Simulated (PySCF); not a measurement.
**C3H11N2OSi (doublet): density, localisation and related maps**

```xyz
18

C     2.1115    0.5365   -1.0024
C     1.0469    0.3959    0.0827
C     1.3554   -0.7639    1.0234
O    -0.1896    0.1998   -0.5455
Si   -1.6561    0.3770    0.1100
N    -1.8908   -0.6271    1.4497
N    -2.6444   -0.1323   -1.2378
H     1.8604    1.3631   -1.6619
H     2.1564   -0.3756   -1.5924
H     3.0834    0.7213   -0.5534
H     1.0043    1.3262    0.6694
H     1.4449   -1.6849    0.4532
H     0.5361   -0.8759    1.7292
H     2.2810   -0.5825    1.5626
H    -1.9735    1.7977    0.2957
H    -2.6487   -0.5222    2.1040
H    -2.2655   -0.8495   -1.8343
H    -3.6204   -0.2970   -1.0640
```

Geometry: GFN2-xTB.

Theory: PySCF, UKS B3LYP, pcH-1 on C H N O Si, non-relativistic, mean-field spin-orbit, GIAO.

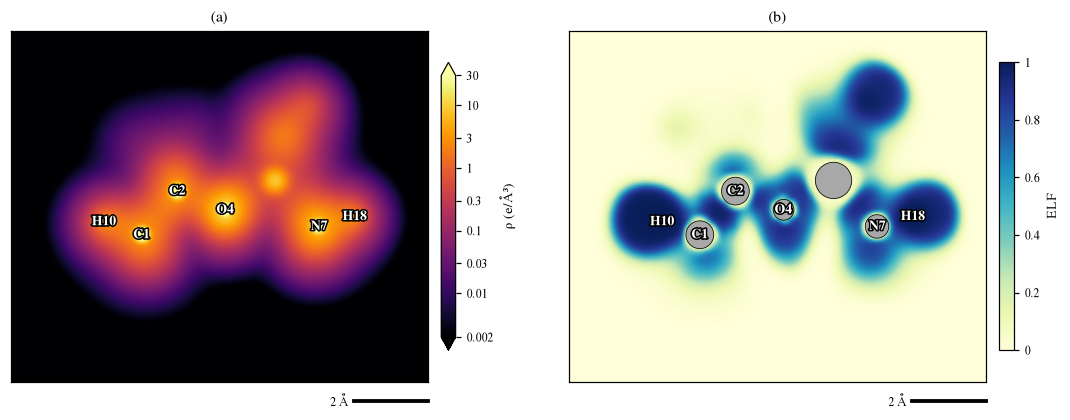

Figure 1. (a) total electron density; (b) electron localisation function on the plane of atoms C1, C2 and O4. Grey discs cover the atomic cores in the ELF map.

Question: What do the fields say about this system?

Answer: The plane passes through C, O, N and H nuclei.
C–O (1.40 Å): ρ at the midpoint is about 2.1 e/Å³, with its minimum of 1.8 e/Å³ about 0.5 Å from C; the ELF peaks at about 0.90 between the atoms, as expected for a shared but strongly polarised pair.
C–C (1.53 Å): the density is about 1.7 e/Å³ at the midpoint; the ELF peaks at about 0.95 between the atoms; localised, covalent bonding.
N–H (1.00 Å): ρ at the midpoint is about 2.9 e/Å³; the ELF climbs to about 1 towards the hydrogen, as it does in any bond to H; an ordinary covalent bond to hydrogen.
C–H (1.09 Å): the density is about 2 e/Å³ at the midpoint; the ELF climbs to about 1 towards the hydrogen; a covalent bond by its length.
The ELF also peaks beside O4, away from the bonds: non-bonding electrons, paired or unpaired.

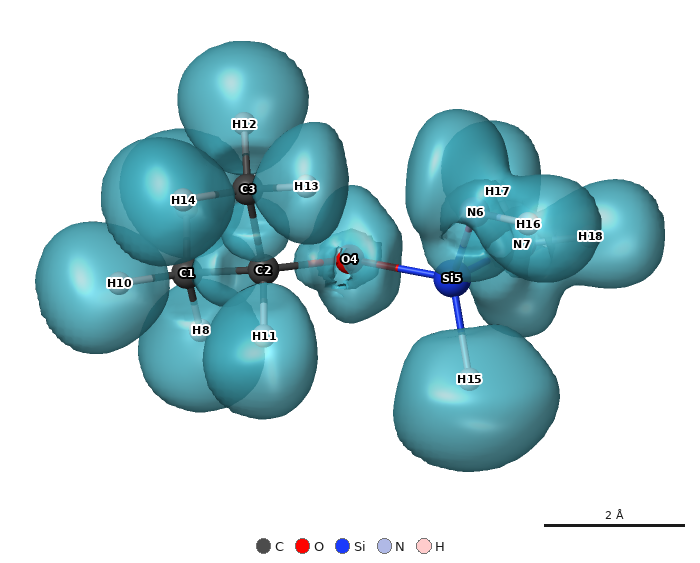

Figure 2. Isosurface of the ELF at 0.75 (cyan), seen from one side. Only the valence region is drawn (cores and ρ < 0.01 e/Å³ removed).

Question: Where are the electrons localised?

Answer: The ELF exceeds this value in two regions between bonded C–C atoms (shared pairs), eight regions around hydrogen nuclei, one region on O in which the atom's valence shell and bonds are merged and two joined regions spread over several atoms (H, N), in which their bonds and any lone pairs are merged.


 C–C (1.52 Å): the ELF peaks at about 0.95 between the atoms; a shared electron pair.

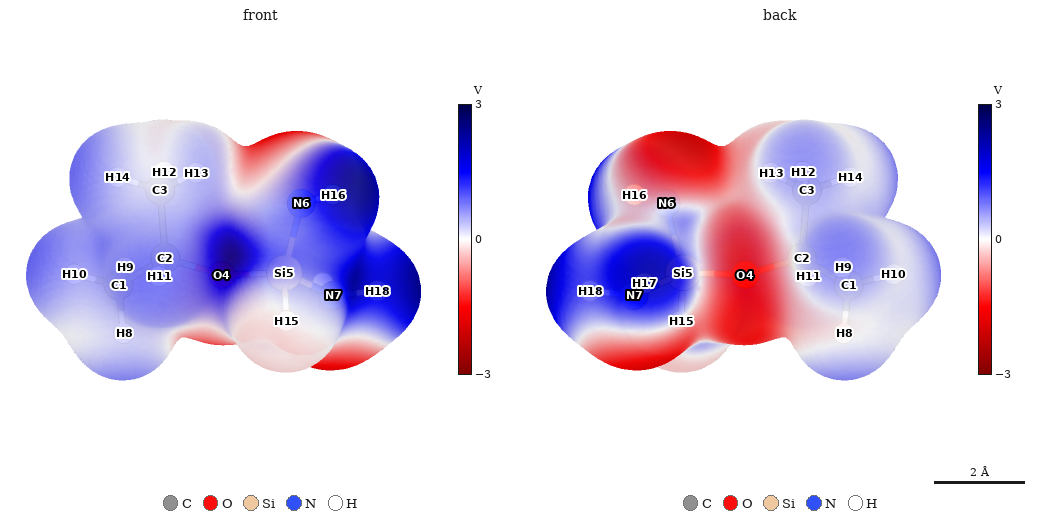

Figure 3. The electrostatic potential painted on the density surface at 0.004 e/bohr³, seen from the front and from behind; the colour scale runs from red (negative) to blue (positive).

Question: Describe the electrostatic potential map.

Answer: The most negative region (about −1.9 V, or −44 kcal/mol for a unit charge) lies over N6, the most positive (about +2.4 V, or +55 kcal/mol for a unit charge) over Si5, H16 and H18. N6 is a likely acceptor of a hydrogen bond.

Cost: the PySCF run behind this (18 atoms in its input) took 58 s of wall time on one thread of AMD EPYC 9R45, with a peak memory of 1.1 GiB. The host was shared with other jobs.
